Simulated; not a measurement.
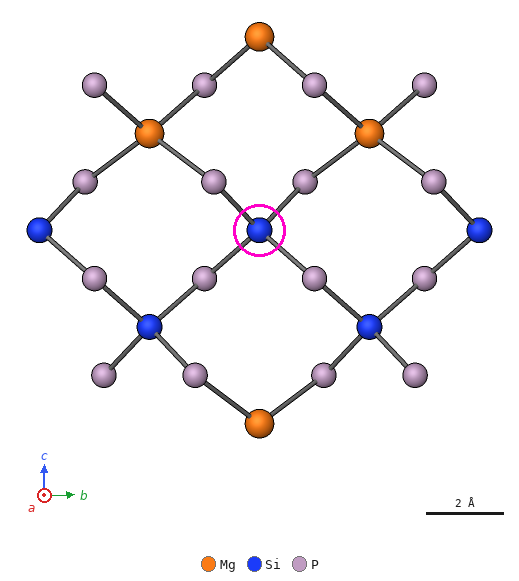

Perfect MgSiP$_{2}$. The picture is a ball-and-stick view of the atoms within 6.0 Å of one point, in a slice 4.2 Å thick across the line of sight, seen along the a axis.

Theory: DFT, PBEsol, PAW, plane waves. Settings: plane-wave cutoff 420 eV; k-point mesh 1 × 1 × 1; mesh shifted by (0.25, 0.25, 0.25); collinear spin. Fermi-Dirac smearing of 0.01 eV. A uniform background neutralises the charged cell. The axes drawn are those of the host's conventional cell.

A silicon atom is taken out (a vacancy) at the ringed place, in charge state −2. The supercell has 64 sites, and the atoms are relaxed at the host's cell.

Predict the relaxed surroundings of the defect.

Answer. Around the empty Si site the host had 4 P at 2.25 Å; after relaxation the nearest atoms are 4 P at 1.95 to 2.13 Å. Of the host's atoms, a phosphorus atom moves furthest from its site, by 0.34 Å. The cell's net moment is 2.00 μB.

The relaxed defect, seen from the same direction:

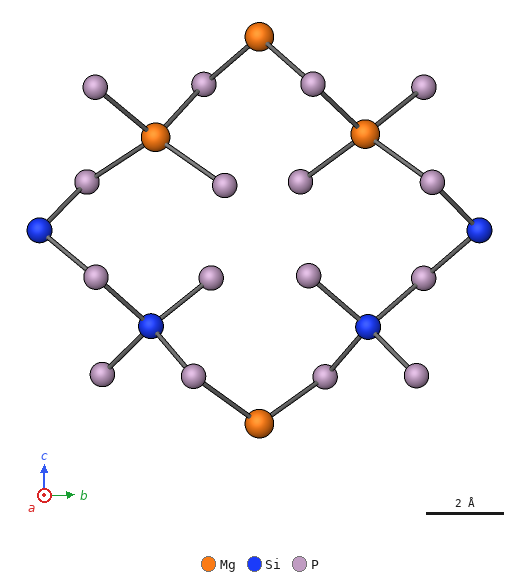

Limits of the set-up: the cell is charged, on a uniform background, and energies carry no finite-size correction.

The PBEsol relaxation behind this (63 atoms in its input) needed 6 s of wall time on one NVIDIA GB200 GPU, with 8 threads of Arm Neoverse V2. The command was `dft run in.yaml --threads 8 --pin off --max-ram 118750MiB --runs-dir r --events-out ev --progress --plain --backend cuda --devices 0, --max-vram 170GiB`. The machine was shared, so the time is rough. The program was a development build.
